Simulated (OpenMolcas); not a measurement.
## Multiconfigurational calculation for Pa⁴⁺ complex

Pa⁴⁺ with 6 ligands (Cl; octahedron, 2.66 Å), embedded in Cs2ZrCl6 by model potentials and point charges, whose field is part of the energies. Computed at this level: state-averaged SS-CASPT2, IPEA shift 0.25, imaginary shift 0.1 hartree, closed shells 6s 6p of the metal and the valence shells of the ligands correlated, active space 1 electron in the shell 5f, basis ANO-RCC-VDZP on the metal and ANO-RCC-VDZP on the ligands, DKH2 scalar Hamiltonian, spin-orbit coupling by RASSI with atomic mean-field integrals (OpenMolcas).

Input:
```
&GATEWAY
Basis set
Pa.ANO-RCC-VDZP.
Pa1 0.0 0.0 0.0 Angstrom
End of basis
Basis set
Cl.ANO-RCC-VDZP.
L1 2.660000 0.000000 0.000000 Angstrom
L2 0.000000 2.660000 0.000000 Angstrom
L3 0.000000 0.000000 2.660000 Angstrom
End of basis
Basis set
Cs.EMB-AIMP.Seijo.0s.0s.ECP.Cs2ZrCl6.
PseudoCharge
* 4 symmetry-unique lattice sites within 7.6 angstrom
End of basis
Basis set
Cl.EMB-AIMP.Seijo.0s.0s.ECP.Cs2ZrCl6.
PseudoCharge
* 12 symmetry-unique lattice sites within 7.6 angstrom
End of basis
Basis set
Zr.EMB-AIMP.Seijo.0s.0s.ECP.Cs2ZrCl6.
PseudoCharge
* 6 symmetry-unique lattice sites within 7.6 angstrom
End of basis
Symmetry
XYZ
AngMom=0.0 0.0 0.0
AMFI
RICD
XField
1385 Angstrom 0
* Evjen-weighted lattice charges
&SEWARD
&RASSCF
FileOrb=start.orb
Symmetry=2
Spin=2
nActEl=1 0 0
Inactive=48 49
Ras2=0 7
CIRoot=7 7 1
SDav=7
CIMx=300
Iter=150 100
PrWF=0.3
OrbListing=Nothing
MaxOrb=0
LevShft=1.0
>>> COPY $Project.JobIph JOB001
&RASSI
NrOfJobIphs=1 7
1 2 3 4 5 6 7
IphNames
JOB001
EJob
SpinOrbit
DIPRint=1.0
SOCoupling=1000.0
Subsets=2
Property=9
'ANGMOM' 1 'ANGMOM' 2 'ANGMOM' 3 'MLTPL  1' 1 'MLTPL  1' 2 'MLTPL  1' 3
'AMFI' 1 'AMFI' 2 'AMFI' 3
SOProperty=3
'ANGMOM' 1 'ANGMOM' 2 'ANGMOM' 3
>>> COPY JOB001 $Project.JobIph
&CASPT2
Multistate=7 1 2 3 4 5 6 7
NoMult
Frozen=35 34
IPEA=0.25
Imaginary=0.1
MaxIter=60
WThr=0.0 0.3 0.05
PrWF=0.5
NoMix
```

The file start.orb holds starting orbitals from an earlier step. A driver script formed the levels outside the program, from RASSI's spin-orbit matrix and the CASPT2 energies (for multi-state variants, the effective Hamiltonian), averaged over the components of each term or state. The log and the time are those of the CASPT2 step.

Command:
```bash
OMP_NUM_THREADS=1 MOLCAS_MEM=2457 MOLCAS_PROJECT=a pymolcas a.inp > a.log  # once for each step of the input, in one work folder
```

Output (extracts):
```
--- CASPT2 ---
Orbital specifications:
      -----------------------

      Symmetry species                           1   2
                                                ag  au
      Frozen orbitals                           35  34
      Inactive orbitals                         13  15
      Active orbitals                            0   7
      Secondary orbitals                        48  40
      Deleted orbitals                           0   0
      Number of basis functions                 96  96
Type of calculation                        SS-CASPT2
      Fock operator                              state-specific
      IPEA shift                                 0.25
      Real shift                                 0.00
      Imaginary shift                            0.10
      The input orbitals will be transformed to quasi-canonical
Reference energy:      -29943.8823735018
      E2 (Non-variational):      -1.1767482332
      Shift correction:          -0.0021507702
      E2 (Variational):          -1.1788990034
      Total energy:          -29945.0612725052
      Residual norm:              0.0000000948
      Reference weight:           0.67356
      Contributions to the CASPT2 correlation energy
      Active & Virtual Only:         -0.0000000000
      One Inactive Excited:          -0.0453784912
      Two Inactive Excited:          -1.1313697421
Reference energy:      -29943.8763597232
      E2 (Non-variational):      -1.1784911942
      Shift correction:          -0.0021706161
      E2 (Variational):          -1.1806618103
      Total energy:          -29945.0570215334
      Residual norm:              0.0000001810
      Reference weight:           0.67279
      Contributions to the CASPT2 correlation energy
      Active & Virtual Only:          0.0000000000
      One Inactive Excited:          -0.0489013772
      Two Inactive Excited:          -1.1295898170
::    CASPT2 Root  1     Total energy: -29945.06127251
::    CASPT2 Root  2     Total energy: -29945.05702153
::    CASPT2 Root  3     Total energy: -29945.05701975
::    CASPT2 Root  4     Total energy: -29945.05701868
::    CASPT2 Root  5     Total energy: -29945.04442121
::    CASPT2 Root  6     Total energy: -29945.04420351
::    CASPT2 Root  7     Total energy: -29945.04440447
```

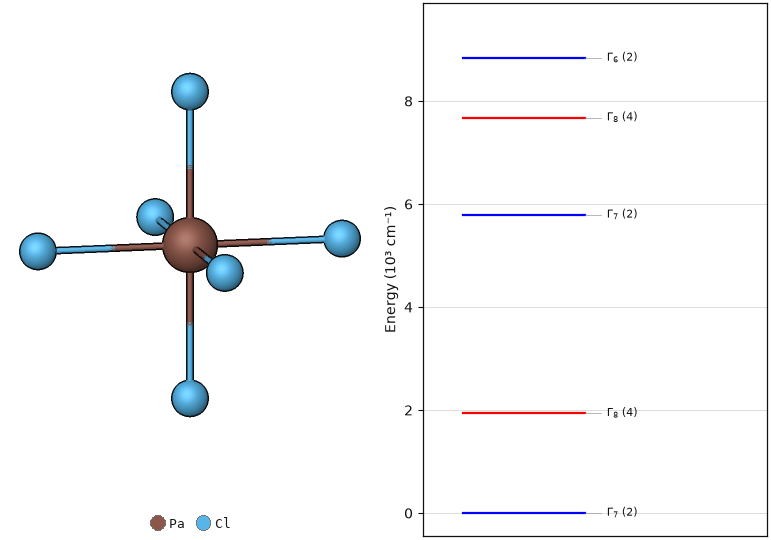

Fig. 1: Pa⁴⁺ (5f) as a dopant in Cs₂ZrCl₆, a cluster with its 6 nearest Cl⁻ at 2.660 Å (octahedron) embedded in model potentials and point charges; the geometry was set, not optimised, and its levels. Labels give the representation in O, Td, D4 or D3 as the site allows (double group for half-integer spin) where it could be assigned and, in brackets, the degeneracy; spin-free states, where drawn, share the zero of the spin-orbit levels. The ground level is Γ₇, a Kramers doublet, 100 % from states of spin multiplicity 2, effective J = 2.59, with |mJ| = 3/2 the largest share (83 %). Its principal g values are 1.27, 1.27 and 1.27, isotropic. The next level lies at 1,940 cm⁻¹ (Γ₈). The lowest J multiplet spreads over 1,940 cm⁻¹.

Summary:

- outcome: converged
- energy of the lowest spin-free term: −29945.06127 hartree
- energy of the lowest spin-orbit level: −29945.07422 hartree
- CASPT2 correlation energy: −1.1789 hartree
- largest spread among components of a term: 47.8 cm⁻¹
- lowest reference weight: 0.673
- hardware: 1 thread of Arm Neoverse V1, 24 GiB of memory available, shared host
- wall time: 44 s
- peak memory: 1.3 GiB

Remarks:

To bear in mind: covalent bonds, ligand orbitals missing from the active space; the geometry is set by hand, with no relaxation.
